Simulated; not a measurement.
# SiNH3ClO (SMILES [NH][SiH](O)Cl) at UHF/def2-SVP

What is the energy change on altering one bond length of SiNH3ClO at UHF/def2-SVP? 

Program for the calculation: unnamed code.

127 further runs of the same task are left out: 1 that didn't finish, 126 set aside as unsound or not needed. Runs told in other sessions of the task aren't counted.

**1. The molecule**

SiNH3ClO: 7 atoms, total charge 0, spin state doublet. SMILES: `[NH][SiH](O)Cl`. The shape is that of a PBE0-D4/def2-TZVP optimisation. This is one conformer, not always the lowest.

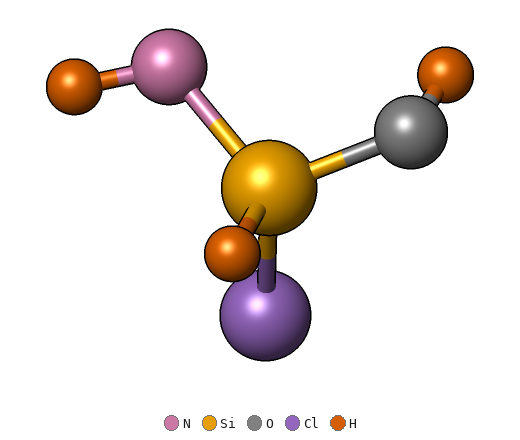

Viewed from a chosen angle; nitrogen pink, silicon amber, oxygen grey, chlorine purple, hydrogen orange.

**2. The energy at UHF/def2-SVP**

The input, job.yaml:

```yaml
crystal:
  periodic: [false, false, false]
  atoms:
    - symbol: N
      position_ang: [-0.309900, 1.111500, -0.879100]
    - symbol: Si
      position_ang: [-0.073900, -0.114300, 0.330400]
    - symbol: O
      position_ang: [1.465600, -0.630300, 0.304800]
    - symbol: Cl
      position_ang: [-1.390000, -1.593900, -0.221000]
    - symbol: H
      position_ang: [-1.151500, 1.677300, -0.756300]
    - symbol: H
      position_ang: [-0.348600, 0.280200, 1.724700]
    - symbol: H
      position_ang: [1.869600, -0.798400, -0.549200]
basis:
  gaussian: {orbitals: def2-SVP}
magnetization: {spin_polarized: true, initial_magnetization: 1}
hamiltonian: {xc: hf}
accuracy: high
output: {orbitals: {seedname: orbitals}}
```

Launch:

```sh
$ dft run job.yaml --threads 1 --pin off --max-ram 3480MiB --events-out events.jsonl --progress --plain --runs-dir runs
```

The program printed:

```text
Warning: RAYON_NUM_THREADS=1 ignored (pool sized by the plan → 1); use --threads N
Functional definition: HF
  name "HF"
  exchange = exact_x
  correlation = 0
1659 factors; integrals over basis functions are off by at most 4.1e-9 eV
mean field evaluation 1: about -23921.5944 eV, gradient 2.6e1 eV
mean field evaluation 2: about -23921.6052 eV, gradient 2.6e1 eV
mean field evaluation 4: about -23924.9147 eV, gradient 2.6e0 eV
mean field evaluation 8: about -23924.9901 eV, gradient 1.6e-1 eV
mean field evaluation 16: about -23922.4480 eV, gradient 1.8e1 eV
mean field evaluation 32: about -23923.8678 eV, gradient 5.4e-2 eV
mean field evaluation 64: about -23923.8678 eV, gradient 4.4e-2 eV
mean field -23924.99077783 eV, -879.2271941441 hartree, gradient 3.2e-8 eV, S^2 0.757215; 0 other end points of the search recorded, 0 dependent functions left out
reference -23924.99077783 eV, -879.2271941441 hartree; 25, 24 occupied and 54, 55 virtual orbitals, 1659 factors
Total energy: -23924.99077783 eV, -879.2271941441 hartree
```

It took 5.1 s on 1 thread of Arm Neoverse V1, shared host; peak memory 0.26 GiB.

**3. The distorted shape**

The input, in.yaml:

```yaml
basis:
  gaussian: {orbitals: def2-SVP}
crystal:
  periodic: [false, false, false]
  atoms:
    - symbol: "N"
      position_ang: [0.110918, 0.828588, -0.940503]
    - symbol: Si
      position_ang: [0.346918, -0.397212, 0.268997]
    - symbol: O
      position_ang: [1.886418, -0.913212, 0.243397]
    - symbol: Cl
      position_ang: [-0.969182, -1.876812, -0.282403]
    - symbol: H
      position_ang: [-1.151500, 1.677300, -0.756300]
    - symbol: H
      position_ang: [0.072218, -0.002712, 1.663297]
    - symbol: H
      position_ang: [2.290418, -1.081312, -0.610603]
magnetization: {spin_polarized: true, initial_magnetization: 1}
hamiltonian: {xc: hf}
accuracy: high
output: {orbitals: {seedname: orbitals}}
```

Launch:

```sh
$ dft run in.yaml --threads 1 --pin off --max-ram 3480MiB --events-out events.jsonl --progress --plain --runs-dir runs
```

The program printed:

```text
Warning: RAYON_NUM_THREADS=1 ignored (pool sized by the plan → 1); use --threads N
Functional definition: HF
  name "HF"
  exchange = exact_x
  correlation = 0
1660 factors; integrals over basis functions are off by at most 6.3e-9 eV
mean field evaluation 1: about -23919.0516 eV, gradient 2.5e1 eV
mean field evaluation 2: about -23919.1247 eV, gradient 2.5e1 eV
mean field evaluation 4: about -23922.2987 eV, gradient 2.6e0 eV
mean field evaluation 8: about -23922.4279 eV, gradient 7.2e-1 eV
mean field evaluation 16: about -23922.5778 eV, gradient 1.2e-2 eV
mean field evaluation 32: about -23922.4432 eV, gradient 1.1e0 eV
mean field evaluation 64: about -23921.2024 eV, gradient 4.4e-1 eV
mean field -23922.57780875 eV, -879.1385191660 hartree, gradient 2.9e-8 eV, S^2 1.054873; 0 other end points of the search recorded, 0 dependent functions left out
reference -23922.57780875 eV, -879.1385191660 hartree; 25, 24 occupied and 54, 55 virtual orbitals, 1660 factors
Total energy: -23922.57780875 eV, -879.1385191660 hartree
```

Run time: 5.1 s. Hardware: 1 thread of Arm Neoverse V1, shared host; peak memory 0.26 GiB.

**4. Results**

At UHF/def2-SVP:

| quantity | value |
| --- | --- |
| first shape: total energy | -879.22719 Eh |
| first shape: HOMO energy (highest over α and β) | -11.76 eV |
| first shape: LUMO energy (lowest over α and β) | 1.90 eV |
| first shape: ⟨S²⟩ | 0.757 |
| distorted shape: total energy | -879.13852 Eh |
| distorted shape: HOMO energy (highest over α and β) | -11.47 eV |
| distorted shape: LUMO energy (lowest over α and β) | 1.98 eV |
| distorted shape: ⟨S²⟩ | 1.055 |
| energy change with the N1–H5 bond stretched from 1.022 to 1.532 Å | 2.413 eV |

**Reading.** With the N1–H5 bond stretched from 1.022 to 1.532 Å the energy rises by 2.41 eV (56 kcal/mol). The first shape isn't relaxed at this level, so the change isn't measured from a minimum. ⟨S²⟩ (distorted shape) is 1.05 where a pure doublet has 0.75: the reference is spin-contaminated.
